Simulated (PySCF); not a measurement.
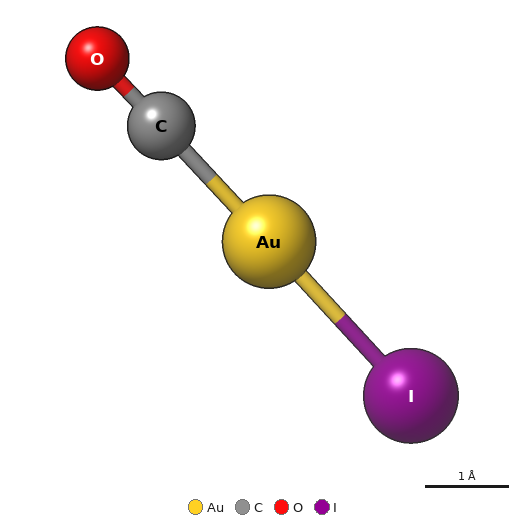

Distant atoms are faded towards the background colour. The species is neutral and a spin singlet. The geometry was computed by an optimisation with PBE0-D3(BJ)/def2-SVP. No frequency run is at hand to confirm it as a minimum. Masses are those of the most abundant isotopes; constants are for the rigid equilibrium geometry.

Q: Classify the rotor and give the rotational constants (MHz).

A: A linear rotor (C∞v) with B = 602 MHz.

Timing: the PBE0-D3(BJ)/def2-SVP geometry optimisation behind this (4 atoms in its input) took 15 s on one thread of Intel Xeon 6975P-C, with a peak memory of 0.34 GiB. The host was shared with other jobs, which can slow a run.
